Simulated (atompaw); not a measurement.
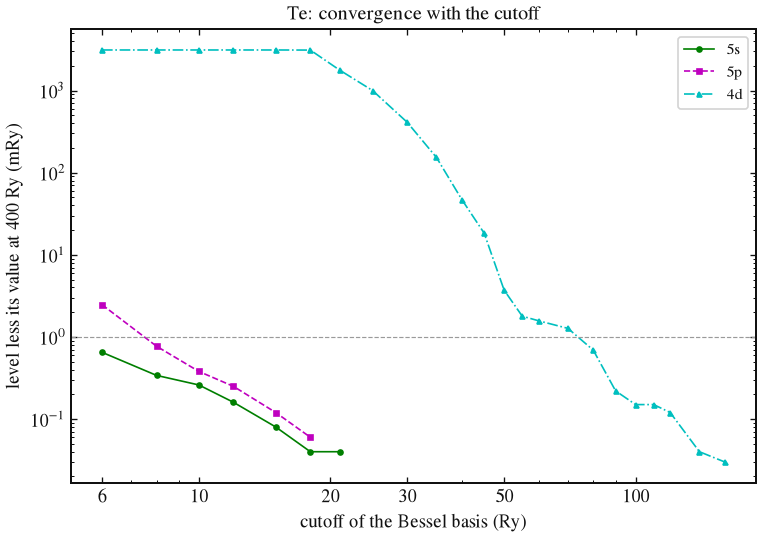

The pseudo-atom Hamiltonian at the reference potential is diagonalised in spherical Bessel functions (20 bohr box) up to the cutoff. Curves: distance of each valence level from its value at 400 Ry.

Atompaw 4.2.0.5 input:

```
Te 52
GGA-PBE scalarrelativistic loggrid 1500 logderivrange -5 5 251
5 5 4 0 0 0
5 1 4
0 0 0
c
c
c
c
v
c
c
c
v
c
v
2
2.20 1.84 1.70 1.90
y
3.35
n
y
0.7
n
y
-0.25
n
custom rrkj vanderbiltortho sinc
bessel
2.20
1.65
2.20
2.20
1.40
2.20
```

Q: At which cutoff does each level come within 1 mRy for good?

A: 5s: 6 Ry or less; 5p: 8 Ry; 4d: 80 Ry.

Q: Which occupied shell is the hardest?

A: 4d: its level needs 80 Ry to come within 1 mRy, against 8 Ry for 5p.

Q: What cutoffs are needed for 10 mRy and 1 mRy in the sum of levels?

A: 80 Ry and 140 Ry, on the ladder of cutoffs that was run.

Time and hardware: the calculation behind this took 6.1 s of wall time on one thread (processor not recorded).
